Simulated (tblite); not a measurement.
Run report: C7H8O, geometry relaxation

- system: C7H8O, SMILES OCc1ccccc1
- method: GFN2-xTB geometry optimisation, gas phase (tblite 0.8.0)

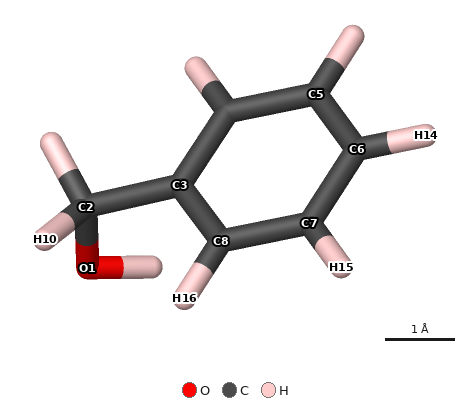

Figure 1. The input geometry (stick view, seen at a tilt; atoms are numbered from 1 in the order of the input).

### Summary

| quantity | value |
| --- | --- |
| outcome | converged |
| total energy | −628.7408 eV |
| hardware | 1 CPU thread, shared host |
| peak memory | 0.18 GiB |

### Input
```
{"job": {"xc": "GFN2-xTB", "basis": "xTB", "kind": "relax"}, "charge": 0, "multiplicity": 1}
O     -2.690400     0.093700    -0.924200
C     -2.038500    -0.356600     0.256700
C     -0.549200    -0.158900     0.192600
C      0.016300     1.026400     0.648700
C      1.378800     1.241500     0.541400
C      2.190500     0.275000    -0.027600
C      1.634500    -0.905800    -0.490000
C      0.271900    -1.121300    -0.381800
H     -2.061800     0.705300    -1.404300
H     -2.286800    -1.417400     0.365700
H     -2.451600     0.187500     1.118900
H     -0.616100     1.781300     1.094500
H      1.807600     2.164500     0.903000
H      3.254400     0.441000    -0.109400
H      2.264500    -1.661500    -0.935600
H     -0.162100    -2.042100    -0.743400
```

The first line tells a small driver script what to run in tblite; the rest is the geometry in Å.

Run as:
```bash
OMP_NUM_THREADS=1 python <driver script> task.json out
```

### Log
```
step      E/eV     max force
  0    -628.67395    1.429
  1    -628.70053    0.325
  2    -628.70166    0.101
  3    -628.70217    0.107
  4    -628.70336    0.152
  5    -628.70427    0.162
  6    -628.70586    0.173
  7    -628.70840    0.261
  8    -628.71187    0.422
  9    -628.71703    0.282
 10    -628.72453    0.396
 11    -628.72182    0.724
 12    -628.72997    0.164
 13    -628.73157    0.148
 14    -628.73385    0.151
 15    -628.73441    0.140
 16    -628.73509    0.052
 17    -628.73556    0.062
 18    -628.73614    0.092
 19    -628.73661    0.072
 20    -628.73697    0.072
 21    -628.73732    0.053
 22    -628.73781    0.067
 23    -628.73834    0.070
 24    -628.73871    0.047
 25    -628.73891    0.046
 26    -628.73905    0.032
 27    -628.73918    0.027
 28    -628.73930    0.028
 29    -628.73940    0.022
 30    -628.73950    0.028
 31    -628.73961    0.029
 32    -628.73974    0.027
 33    -628.73985    0.024
 34    -628.73994    0.027
 35    -628.74003    0.025
 36    -628.74014    0.026
 37    -628.74024    0.024
 38    -628.74031    0.022
 39    -628.74039    0.023
 40    -628.74048    0.023
 41    -628.74056    0.024
 42    -628.74063    0.026
 43    -628.74067    0.018
 44    -628.74072    0.017
 45    -628.74075    0.016
 46    -628.74077    0.016
 47    -628.74079    0.014
 48    -628.74080    0.009
 49    -628.74080    0.006
 50    -628.74081    0.004
 51    -628.74081    0.003
```

### Trajectory as extended XYZ (Å, eV, eV/Å), 12 frames, from step=0 to step=51
```
16
Properties=species:S:1:pos:R:3:forces:R:3 step=0 energy=-628.67395
O    -2.6904    0.0937   -0.9242    1.0240   0.7710  -0.6310
C    -2.0385   -0.3566    0.2567   -0.0710   0.0300  -0.0150
C    -0.5492   -0.1589    0.1926    0.0050  -0.0020  -0.0030
C     0.0163    1.0264    0.6487    0.0010  -0.0050  -0.0060
C     1.3788    1.2415    0.5414    0.0020  -0.0010   0.0000
C     2.1905    0.2750   -0.0276    0.0010  -0.0040  -0.0020
C     1.6345   -0.9058   -0.4900   -0.0010  -0.0040   0.0000
C     0.2719   -1.1213   -0.3818   -0.0020  -0.0030   0.0000
H    -2.0618    0.7053   -1.4043   -0.9540  -0.7930   0.6770
H    -2.2868   -1.4174    0.3657   -0.0040   0.0020  -0.0010
H    -2.4516    0.1875    1.1189   -0.0010   0.0070  -0.0180
H    -0.6161    1.7813    1.0945   -0.0010   0.0020   0.0000
H     1.8076    2.1645    0.9030    0.0010   0.0020   0.0030
H     3.2544    0.4410   -0.1094    0.0010   0.0020  -0.0030
H     2.2645   -1.6615   -0.9356    0.0000  -0.0030   0.0010
H    -0.1621   -2.0421   -0.7434   -0.0010  -0.0010  -0.0030
16
Properties=species:S:1:pos:R:3:forces:R:3 step=4 energy=-628.70336
O    -2.6729    0.0916   -0.9307    0.0090   0.0040  -0.1520
C    -2.0366   -0.3529    0.2537    0.0000  -0.0600   0.0830
C    -0.5472   -0.1598    0.1952    0.0110   0.0050  -0.0060
C     0.0170    1.0264    0.6488    0.0120   0.0040   0.0120
C     1.3793    1.2415    0.5413    0.0120   0.0030   0.0020
C     2.1906    0.2747   -0.0277    0.0030  -0.0010   0.0000
C     1.6345   -0.9062   -0.4900    0.0090  -0.0030   0.0000
C     0.2720   -1.1218   -0.3816    0.0120  -0.0080   0.0070
H    -2.0805    0.6992   -1.3881   -0.0740   0.0380   0.0550
H    -2.2889   -1.4126    0.3615    0.0030  -0.0170   0.0160
H    -2.4537    0.1899    1.1143   -0.0030   0.0370  -0.0110
H    -0.6159    1.7812    1.0942    0.0020   0.0000  -0.0010
H     1.8077    2.1645    0.9032    0.0050   0.0020  -0.0010
H     3.2544    0.4412   -0.1097    0.0000  -0.0010  -0.0030
H     2.2644   -1.6619   -0.9355    0.0010  -0.0020  -0.0020
H    -0.1623   -2.0422   -0.7437   -0.0020   0.0010   0.0000
16
Properties=species:S:1:pos:R:3:forces:R:3 step=9 energy=-628.71703
O    -2.6378    0.0067   -0.9821    0.2080   0.1330   0.1360
C    -2.0313   -0.3587    0.2531   -0.0800   0.0130  -0.2350
C    -0.5373   -0.1637    0.2064   -0.0920  -0.0230  -0.0260
C     0.0259    1.0252    0.6558   -0.0530  -0.0510  -0.0220
C     1.3877    1.2419    0.5431   -0.0360  -0.0300   0.0130
C     2.1946    0.2725   -0.0277    0.0190   0.0050   0.0070
C     1.6397   -0.9098   -0.4891   -0.0120   0.0040   0.0230
C     0.2784   -1.1272   -0.3746   -0.0270   0.0350   0.0100
H    -2.1547    0.7677   -1.3237   -0.1330   0.0600  -0.0460
H    -2.2974   -1.4097    0.3627    0.0500  -0.0960   0.2450
H    -2.4680    0.2261    1.0803    0.0190  -0.0620  -0.1180
H    -0.6120    1.7814    1.0932    0.0310   0.0010   0.0190
H     1.8139    2.1668    0.9032    0.0240  -0.0100  -0.0160
H     3.2570    0.4410   -0.1142    0.0370  -0.0030  -0.0090
H     2.2670   -1.6660   -0.9373    0.0190   0.0120  -0.0040
H    -0.1637   -2.0416   -0.7440    0.0260   0.0110   0.0250
16
Properties=species:S:1:pos:R:3:forces:R:3 step=13 energy=-628.73157
O    -2.6019   -0.0231   -1.0118    0.0160   0.1310   0.0000
C    -2.0340   -0.3670    0.2385    0.0860   0.0100   0.0070
C    -0.5395   -0.1678    0.2089    0.0480  -0.0080   0.0110
C     0.0262    1.0200    0.6583   -0.0070   0.0040  -0.0120
C     1.3893    1.2386    0.5456   -0.0160  -0.0280  -0.0030
C     2.1989    0.2715   -0.0266   -0.0050  -0.0080   0.0090
C     1.6424   -0.9113   -0.4858   -0.0010   0.0050   0.0090
C     0.2809   -1.1277   -0.3697    0.0090  -0.0080  -0.0190
H    -2.2146    0.8173   -1.2918   -0.1190  -0.0860   0.0150
H    -2.2950   -1.4193    0.3938    0.0360   0.1060   0.0420
H    -2.4745    0.2408    1.0470   -0.0290  -0.0630  -0.0940
H    -0.6063    1.7813    1.0952    0.0070  -0.0130   0.0200
H     1.8193    2.1655    0.9008   -0.0300  -0.0470  -0.0150
H     3.2620    0.4404   -0.1179   -0.0080   0.0010   0.0030
H     2.2700   -1.6661   -0.9384   -0.0090   0.0240   0.0150
H    -0.1613   -2.0404   -0.7411    0.0220  -0.0210   0.0130
16
Properties=species:S:1:pos:R:3:forces:R:3 step=18 energy=-628.73614
O    -2.5884   -0.0354   -1.0281   -0.0380  -0.0610   0.0580
C    -2.0264   -0.3637    0.2300   -0.0030   0.0160   0.0030
C    -0.5321   -0.1696    0.2095   -0.0290   0.0040  -0.0110
C     0.0295    1.0181    0.6604   -0.0190  -0.0220  -0.0090
C     1.3913    1.2340    0.5467    0.0070   0.0060   0.0120
C     2.2014    0.2687   -0.0250    0.0000   0.0010  -0.0070
C     1.6467   -0.9141   -0.4842    0.0040  -0.0050   0.0070
C     0.2863   -1.1320   -0.3684   -0.0270   0.0110   0.0050
H    -2.2718    0.8406   -1.2728   -0.0280   0.0310  -0.0390
H    -2.2856   -1.4101    0.4104    0.0030   0.0160  -0.0480
H    -2.4860    0.2498    1.0197    0.0290   0.0090  -0.0010
H    -0.6030    1.7774    1.1011    0.0120  -0.0170   0.0030
H     1.8180    2.1606    0.8994    0.0230   0.0200   0.0150
H     3.2627    0.4408   -0.1184    0.0290   0.0020   0.0020
H     2.2743   -1.6659   -0.9380    0.0210  -0.0150  -0.0010
H    -0.1549   -2.0466   -0.7373    0.0160   0.0030   0.0120
16
Properties=species:S:1:pos:R:3:forces:R:3 step=23 energy=-628.73834
O    -2.6026   -0.0409   -1.0250   -0.0370   0.0190  -0.0560
C    -2.0258   -0.3575    0.2270   -0.0050  -0.0110  -0.0260
C    -0.5322   -0.1675    0.2028    0.0350   0.0090  -0.0160
C     0.0328    1.0155    0.6595    0.0250   0.0260   0.0070
C     1.3954    1.2331    0.5501    0.0110  -0.0020  -0.0150
C     2.2054    0.2687   -0.0252    0.0110   0.0000   0.0140
C     1.6504   -0.9159   -0.4814    0.0100   0.0200  -0.0060
C     0.2884   -1.1319   -0.3686    0.0350  -0.0080  -0.0090
H    -2.3159    0.8436   -1.2812   -0.0140  -0.0240   0.0180
H    -2.2800   -1.4049    0.4013   -0.0230  -0.0130   0.0320
H    -2.4800    0.2590    1.0164    0.0170  -0.0140   0.0270
H    -0.5992    1.7699    1.1070   -0.0040   0.0230   0.0030
H     1.8229    2.1606    0.9044   -0.0070  -0.0310   0.0050
H     3.2683    0.4405   -0.1167   -0.0180  -0.0070   0.0000
H     2.2808   -1.6683   -0.9343   -0.0230   0.0130   0.0280
H    -0.1468   -2.0512   -0.7311   -0.0130   0.0000  -0.0080
16
Properties=species:S:1:pos:R:3:forces:R:3 step=27 energy=-628.73918
O    -2.6131   -0.0431   -1.0280    0.0110  -0.0060   0.0240
C    -2.0259   -0.3569    0.2215    0.0030  -0.0030   0.0090
C    -0.5303   -0.1652    0.1966   -0.0190   0.0070  -0.0130
C     0.0351    1.0165    0.6589   -0.0140  -0.0020  -0.0150
C     1.3978    1.2325    0.5503   -0.0060   0.0020   0.0080
C     2.2084    0.2687   -0.0235   -0.0030  -0.0010  -0.0040
C     1.6530   -0.9144   -0.4805   -0.0030  -0.0120   0.0020
C     0.2915   -1.1315   -0.3699   -0.0150   0.0120  -0.0090
H    -2.3366    0.8445   -1.2830   -0.0060  -0.0110   0.0120
H    -2.2809   -1.4038    0.4036    0.0010   0.0080   0.0000
H    -2.4734    0.2590    1.0163    0.0030  -0.0070  -0.0110
H    -0.5968    1.7702    1.1092    0.0090   0.0080  -0.0140
H     1.8256    2.1571    0.9083    0.0090   0.0090   0.0170
H     3.2704    0.4395   -0.1161    0.0110   0.0020   0.0060
H     2.2818   -1.6686   -0.9290    0.0180  -0.0180   0.0020
H    -0.1447   -2.0518   -0.7297    0.0020   0.0120  -0.0130
16
Properties=species:S:1:pos:R:3:forces:R:3 step=32 energy=-628.73974
O    -2.6194   -0.0492   -1.0259   -0.0140  -0.0070  -0.0080
C    -2.0253   -0.3575    0.2204   -0.0040   0.0060  -0.0010
C    -0.5309   -0.1612    0.1884    0.0160  -0.0050   0.0100
C     0.0354    1.0191    0.6531    0.0140   0.0050   0.0060
C     1.3994    1.2320    0.5518    0.0040  -0.0010  -0.0160
C     2.2101    0.2681   -0.0227    0.0070  -0.0050   0.0140
C     1.6552   -0.9159   -0.4797    0.0000   0.0140  -0.0110
C     0.2920   -1.1279   -0.3757    0.0130  -0.0080  -0.0010
H    -2.3564    0.8428   -1.2781    0.0000   0.0090  -0.0040
H    -2.2805   -1.4032    0.4065    0.0230  -0.0110   0.0080
H    -2.4694    0.2599    1.0146   -0.0100   0.0110   0.0170
H    -0.5930    1.7747    1.1047   -0.0120   0.0030  -0.0130
H     1.8289    2.1541    0.9169   -0.0080  -0.0150  -0.0050
H     3.2732    0.4385   -0.1123   -0.0070  -0.0080   0.0140
H     2.2864   -1.6734   -0.9220   -0.0140   0.0120   0.0090
H    -0.1438   -2.0482   -0.7351   -0.0070  -0.0010  -0.0170
16
Properties=species:S:1:pos:R:3:forces:R:3 step=37 energy=-628.74024
O    -2.6271   -0.0533   -1.0221    0.0020  -0.0040   0.0070
C    -2.0248   -0.3567    0.2218    0.0060  -0.0030   0.0020
C    -0.5300   -0.1587    0.1839   -0.0070   0.0050  -0.0070
C     0.0365    1.0215    0.6481   -0.0060   0.0010  -0.0040
C     1.4008    1.2318    0.5500    0.0010  -0.0010   0.0210
C     2.2126    0.2660   -0.0186   -0.0060   0.0030  -0.0050
C     1.6558   -0.9144   -0.4815   -0.0010  -0.0140   0.0160
C     0.2923   -1.1256   -0.3813   -0.0090   0.0070  -0.0020
H    -2.3701    0.8401   -1.2762   -0.0030   0.0000  -0.0030
H    -2.2714   -1.4042    0.4115   -0.0010   0.0070   0.0050
H    -2.4682    0.2609    1.0176    0.0090  -0.0110  -0.0050
H    -0.5932    1.7795    1.0941   -0.0020  -0.0030  -0.0030
H     1.8305    2.1496    0.9230    0.0060   0.0200  -0.0120
H     3.2759    0.4347   -0.1030    0.0050  -0.0120   0.0140
H     2.2874   -1.6752   -0.9155    0.0010  -0.0010  -0.0230
H    -0.1450   -2.0432   -0.7467    0.0030   0.0060  -0.0010
16
Properties=species:S:1:pos:R:3:forces:R:3 step=41 energy=-628.74056
O    -2.6344   -0.0563   -1.0177    0.0020   0.0080  -0.0060
C    -2.0237   -0.3563    0.2226   -0.0010  -0.0040   0.0010
C    -0.5302   -0.1554    0.1788    0.0150  -0.0030   0.0010
C     0.0368    1.0239    0.6441    0.0060   0.0110  -0.0010
C     1.4022    1.2320    0.5525    0.0040   0.0000  -0.0110
C     2.2135    0.2643   -0.0149    0.0020  -0.0070   0.0230
C     1.6559   -0.9152   -0.4800    0.0070   0.0060  -0.0080
C     0.2915   -1.1228   -0.3858    0.0110   0.0010  -0.0070
H    -2.3790    0.8365   -1.2770   -0.0060  -0.0150   0.0060
H    -2.2645   -1.4040    0.4162   -0.0110  -0.0120  -0.0040
H    -2.4644    0.2585    1.0212   -0.0010   0.0120   0.0030
H    -0.5949    1.7826    1.0856    0.0010   0.0060   0.0080
H     1.8328    2.1509    0.9236   -0.0060  -0.0050  -0.0110
H     3.2787    0.4279   -0.0915   -0.0110  -0.0060   0.0080
H     2.2872   -1.6756   -0.9165   -0.0080   0.0100  -0.0060
H    -0.1456   -2.0384   -0.7560   -0.0050  -0.0010   0.0050
16
Properties=species:S:1:pos:R:3:forces:R:3 step=46 energy=-628.74077
O    -2.6363   -0.0604   -1.0165    0.0020   0.0010  -0.0020
C    -2.0226   -0.3570    0.2231   -0.0020  -0.0010   0.0010
C    -0.5290   -0.1539    0.1769   -0.0060   0.0000   0.0050
C     0.0373    1.0262    0.6416   -0.0010  -0.0040  -0.0010
C     1.4031    1.2323    0.5523   -0.0010  -0.0020   0.0020
C     2.2147    0.2615   -0.0086    0.0010   0.0040  -0.0150
C     1.6568   -0.9149   -0.4806   -0.0030   0.0000   0.0020
C     0.2922   -1.1209   -0.3892   -0.0030   0.0000   0.0010
H    -2.3884    0.8345   -1.2745   -0.0020  -0.0040  -0.0010
H    -2.2627   -1.4049    0.4184   -0.0030   0.0030   0.0010
H    -2.4623    0.2601    1.0210    0.0010  -0.0020  -0.0010
H    -0.5947    1.7854    1.0823    0.0060   0.0010   0.0000
H     1.8336    2.1519    0.9210    0.0000  -0.0010  -0.0010
H     3.2800    0.4226   -0.0820    0.0060   0.0010   0.0100
H     2.2868   -1.6743   -0.9200    0.0040   0.0020  -0.0010
H    -0.1466   -2.0354   -0.7603    0.0000   0.0010   0.0000
16
Properties=species:S:1:pos:R:3:forces:R:3 step=51 energy=-628.74081
O    -2.6364   -0.0618   -1.0168    0.0000  -0.0030   0.0010
C    -2.0228   -0.3571    0.2232    0.0000   0.0000   0.0010
C    -0.5292   -0.1539    0.1770    0.0000   0.0000  -0.0010
C     0.0375    1.0261    0.6412    0.0000   0.0000   0.0000
C     1.4034    1.2320    0.5521    0.0000   0.0010  -0.0010
C     2.2152    0.2615   -0.0091    0.0000   0.0000   0.0020
C     1.6569   -0.9147   -0.4810    0.0000   0.0000  -0.0020
C     0.2921   -1.1205   -0.3896    0.0000   0.0000   0.0000
H    -2.3915    0.8341   -1.2739    0.0010   0.0010  -0.0030
H    -2.2630   -1.4048    0.4193   -0.0020   0.0010   0.0020
H    -2.4622    0.2606    1.0206   -0.0030   0.0000   0.0000
H    -0.5934    1.7862    1.0819    0.0010  -0.0010   0.0010
H     1.8337    2.1517    0.9205    0.0010   0.0010   0.0010
H     3.2811    0.4216   -0.0785    0.0000   0.0000   0.0000
H     2.2873   -1.6736   -0.9206    0.0000  -0.0010  -0.0010
H    -0.1468   -2.0348   -0.7612    0.0010   0.0000   0.0000
```

The GFN2-xTB geometry optimisation behind this (16 atoms in its input) took 0.28 s (wall time) on one thread of Arm Neoverse V1. The machine was shared with other jobs.
